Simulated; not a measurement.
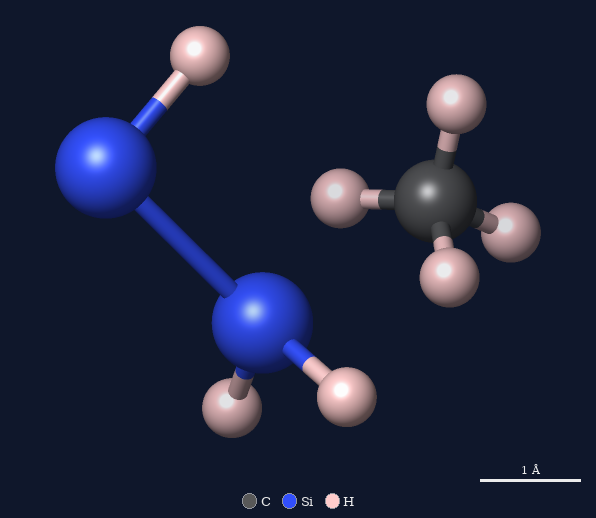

The picture shows a molecular structure as a ball-and-stick model.

State: charge +1, singlet. Computed geometry: PBE0-D4/def2-TZVP optimisation. No frequency run is at hand to confirm it as a minimum.

Identify the structure.

It has 10 atoms: 1 carbon, 7 hydrogen and 2 silicon (CH₇Si₂⁺). Judged by distances it falls into 2 fragments: CH4, Si2H3. The point group is C1. Coordination, clear cases only: 1 C tetrahedral; 1 Si bent.

Run time: the PBE0-D4/def2-TZVP run behind this (10 atoms in its input) took 62 s of wall time on 2 threads of Intel Xeon Platinum 8175M. The host was shared, so the time is rough. The program was a development build.
